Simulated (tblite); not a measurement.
# C3H3O2 (SMILES C=[C]C(=O)O): GFN1-xTB

Aim: the electronic atomisation energy of C3H3O2 at GFN1-xTB, from 4 runs. 

Program for the calculation: tblite 0.8.0.

11 further runs of the same task are left out: 11 set aside as unsound or not needed.

### 1 Starting point

C3H3O2 has 8 atoms, charge 0, and is taken as a doublet. SMILES: `C=[C]C(=O)O`. The coordinates come from a GFN2-xTB relaxation. This is one conformer, not always the lowest.

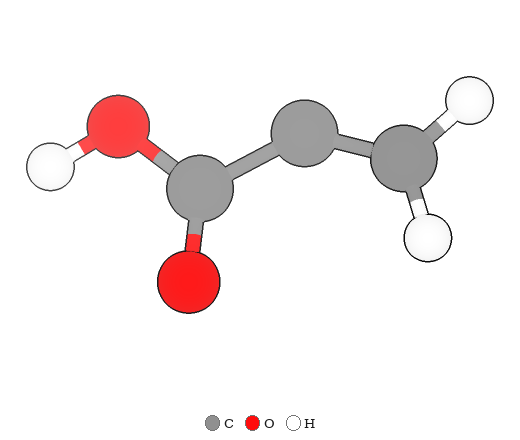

The structure, seen from a chosen angle (carbon grey, oxygen red, hydrogen white).

### 2 Energy and gradient at GFN1-xTB

Contents of molecule.xyz:

```xyz
8
start geometry
C      0.315780     1.634970     0.073240
C      0.243050     0.398670     0.467670
C     -0.193900    -0.859530    -0.110410
O     -0.633900    -0.949800    -1.231960
O     -0.064460    -1.898190     0.714280
H      0.689860     2.414210     0.720860
H      0.012710     1.972940    -0.919130
H     -0.369140    -2.713270     0.285450
```

Contents of xtb_job.py:

```python
"""GFN1-xTB energy and gradient"""
import json
import numpy as np
from tblite.interface import Calculator
from tblite.interface import symbols_to_numbers

symbols = list(map(str, np.loadtxt("molecule.xyz", skiprows=2, usecols=0, dtype=str, ndmin=1)))
numbers = np.array(symbols_to_numbers(symbols))
positions = np.loadtxt("molecule.xyz", skiprows=2, usecols=(1, 2, 3), ndmin=2) / 0.529177210903

xtb = Calculator("GFN1-xTB", numbers, positions, charge=0, uhf=1)
xtb.set("verbosity", 0)
xtb.set("accuracy", 0.1)
xtb.add("spin-polarization", 1.0)
res = xtb.singlepoint()

print(f"E(total): {res.get('energy') * 2625.4996:.8f} kJ/mol")
eps = np.atleast_2d(res.get("orbital-energies")) * 27.211386
occ = np.atleast_2d(res.get("orbital-occupations"))
filled = occ.sum(axis=0) if eps.shape[0] == 1 else occ[0]
homo = np.nonzero(filled > 0.5)[0].max()
print("  MO   occupation   energy/eV")
for i in range(max(0, homo - 4), min(eps.shape[1], homo + 5)):
    print(f"{i + 1:4d} {filled[i]:10.4f} {eps[0, i]:12.4f}")
mu = res.get("dipole") * 2.541746
print(f"dipole: {np.linalg.norm(mu):.4f} D, components " + " ".join(f"{c:.4f}" for c in mu))
q = res.get("charges")
g = res.get("gradient")
print("atom     charge      dE/dx        dE/dy        dE/dz   (Eh/bohr)")
for i, s in enumerate(symbols):
    print(f"{s:<2}{i + 1:<3} {q[i]:9.4f} {g[i, 0]:12.7f} {g[i, 1]:12.7f} {g[i, 2]:12.7f}")
print(f"gradient norm {np.linalg.norm(g):.6f} Eh/bohr")
out = {k: np.asarray(res.get(k)).tolist() for k in ("energy", "gradient", "charges", "dipole", "orbital-energies", "orbital-occupations")}
out.update(symbols=symbols, positions=(positions * 0.529177210903).tolist())
json.dump(out, open("results.json", "w"))
```

Command:

```sh
$ python xtb_job.py
```

Standard output:

```text
E(total): -45283.22428875 kJ/mol
  MO   occupation   energy/eV
  10     1.0000     -14.8459
  11     1.0000     -14.6372
  12     1.0000     -13.3231
  13     1.0000     -13.2928
  14     1.0000     -10.9131
  15     0.0000      -8.5623
  16     0.0000      -5.3238
  17     0.0000      -3.8071
  18     0.0000      -3.6086
dipole: 1.2390 D, components 0.4824 0.3493 1.0864
atom     charge      dE/dx        dE/dy        dE/dz   (Eh/bohr)
C 1     -0.0120    0.0003203   -0.0061575    0.0039378
C 2     -0.0657   -0.0020000    0.0038566   -0.0074460
C 3      0.5968    0.0033662    0.0027729    0.0074847
O 4     -0.5237   -0.0012356    0.0013793   -0.0039187
O 5     -0.5025   -0.0004996    0.0013682   -0.0017624
H 6      0.0527   -0.0006293   -0.0021452   -0.0007115
H 7      0.0737    0.0001168   -0.0006965    0.0007426
H 8      0.3808    0.0005612   -0.0003779    0.0016736
gradient norm 0.015385 Eh/bohr
```

Wall time 0.18 s (1 thread of Intel Xeon at 2.70GHz, shared host).

### 3 The C atom: a single-point energy at GFN1-xTB

Contents of script.py:

```python
# GFN1-xTB single point
import json
import numpy as np
from tblite.interface import Calculator

symbols = ["C"]
numbers = np.array([6])
positions = np.array([
    [0.000000, 0.000000, 0.000000],
]) / 0.5291772  # angstrom to bohr

calc = Calculator("GFN1-xTB", numbers, positions, charge=0, uhf=2)
calc.set("verbosity", 0)
calc.set("accuracy", 0.1)
calc.add("spin-polarization", 1.0)
res = calc.singlepoint()

print(f"Energy: {res.get('energy') * 627.5095:.8f} kcal/mol")
eps = np.atleast_2d(res.get("orbital-energies")) * 27.211386
occ = np.atleast_2d(res.get("orbital-occupations"))
filled = occ.sum(axis=0) if eps.shape[0] == 1 else occ[0]
homo = np.nonzero(filled > 0.5)[0].max()
print(f"HOMO {eps[0, homo]:.4f} eV")
if homo + 1 < eps.shape[1]:
    print(f"LUMO {eps[0, homo + 1]:.4f} eV, gap {eps[0, homo + 1] - eps[0, homo]:.4f} eV")
mu = res.get("dipole") * 2.541746
print(f"|mu|: {np.linalg.norm(mu):.4f} D, components " + " ".join(f"{c:.4f}" for c in mu))
q = res.get("charges")
print("Charges:", " ".join(f"{s}{i + 1}={c:+.4f}" for i, (s, c) in enumerate(zip(symbols, q))))
out = {k: np.asarray(res.get(k)).tolist() for k in ("energy", "gradient", "charges", "dipole", "orbital-energies", "orbital-occupations")}
out.update(symbols=symbols, positions=(positions * 0.529177210903).tolist())
json.dump(out, open("results.json", "w"))
```

Run the same way, it converges to -1.78467 Eh (log not shown).

### 4 The H atom: a single-point energy at GFN1-xTB

Contents of xtb_job.py:

```python
import json
import numpy as np
from ase import Atom, Atoms
from tblite.ase import TBLite
from ase.units import Debye

system = Atoms([
    Atom("H", (0.000000, 0.000000, 0.000000)),
])
start = system.get_positions()

system.calc = TBLite(
    method="GFN1-xTB",
    multiplicity=2,
    accuracy=0.1,
    spin_polarization=1.0,
    verbosity=0,
)
print(f"Energy: {system.get_potential_energy():.6f} eV")
print(f"Dipole: {np.linalg.norm(system.get_dipole_moment()) / Debye:.4f} D")
for a, q in zip(system, system.get_charges()):
    print(f"{a.symbol}{a.index + 1} {q:+.4f}")
json.dump(dict(energy=system.get_potential_energy(), forces=system.get_forces().tolist(), dipole=system.get_dipole_moment().tolist(), charges=system.get_charges().tolist(),
               symbols=system.get_chemical_symbols(), start=start.tolist(), final=system.positions.tolist()), open("results.json", "w"))
```

Run the same way, it converges to -0.43724 Eh (log not shown).

### 5 The O atom: a single-point energy at GFN1-xTB

Contents of input.xyz:

```xyz
1

O      0.000000     0.000000     0.000000
```

Contents of calc.py:

```python
import json
import numpy as np
from tblite.interface import Calculator
from tblite.interface import symbols_to_numbers

symbols = list(map(str, np.loadtxt("input.xyz", skiprows=2, usecols=0, dtype=str, ndmin=1)))
numbers = np.array(symbols_to_numbers(symbols))
positions = np.loadtxt("input.xyz", skiprows=2, usecols=(1, 2, 3), ndmin=2) / 0.529177210903

calc = Calculator("GFN1-xTB", numbers, positions, charge=0, uhf=2)
calc.set("verbosity", 0)
calc.set("accuracy", 0.1)
calc.add("spin-polarization", 1.0)
res = calc.singlepoint()

print(f"total energy: {res.get('energy') * 27.211386:.8f} eV")
eps = np.atleast_2d(res.get("orbital-energies")) * 27.211386
occ = np.atleast_2d(res.get("orbital-occupations"))
filled = occ.sum(axis=0) if eps.shape[0] == 1 else occ[0]
homo = np.nonzero(filled > 0.5)[0].max()
print("  MO   occupation   energy/eV")
for i in range(max(0, homo - 4), min(eps.shape[1], homo + 5)):
    print(f"{i + 1:4d} {filled[i]:10.4f} {eps[0, i]:12.4f}")
mu = res.get("dipole") * 2.541746
print(f"Dipole moment: {np.linalg.norm(mu):.4f} D, components " + " ".join(f"{c:.4f}" for c in mu))
q = res.get("charges")
print("Charges:", " ".join(f"{s}{i + 1}={c:+.4f}" for i, (s, c) in enumerate(zip(symbols, q))))
out = {k: np.asarray(res.get(k)).tolist() for k in ("energy", "gradient", "charges", "dipole", "orbital-energies", "orbital-occupations")}
out.update(symbols=symbols, positions=(positions * 0.529177210903).tolist())
json.dump(out, open("results.json", "w"))
```

Run the same way, it converges to -4.40654 Eh (log not shown).

### 6 Results

At GFN1-xTB:

```
                                       quantity         value
                         molecule: total energy  -17.24747 Eh
                        molecule: dipole moment        1.24 D
molecule: HOMO energy (as the program lists it)     -10.91 eV
molecule: LUMO energy (as the program lists it)      -8.56 eV
             molecule: largest force on an atom    0.445 eV/Å
                           C atom: total energy   -1.78467 Eh
                          C atom: dipole moment        0.00 D
  C atom: HOMO energy (as the program lists it)     -11.29 eV
               C atom: largest force on an atom    0.000 eV/Å
                           H atom: total energy   -0.43724 Eh
                          H atom: dipole moment        0.00 D
               H atom: largest force on an atom    0.000 eV/Å
                           O atom: total energy   -4.40654 Eh
                          O atom: dipole moment        0.00 D
  O atom: HOMO energy (as the program lists it)     -19.40 eV
               O atom: largest force on an atom    0.000 eV/Å
                  electronic atomisation energy     48.127 eV
```

What this shows: Taking the molecule apart into free atoms costs 48.13 eV (4644 kJ/mol), before zero-point energy and without spin-orbit coupling. The largest force (molecule) is 0.45 eV/Å: the shape isn't a stationary point for this species at this level. Tight-binding and semi-empirical models aren't fitted to free atoms, so this value can be far from the true one.
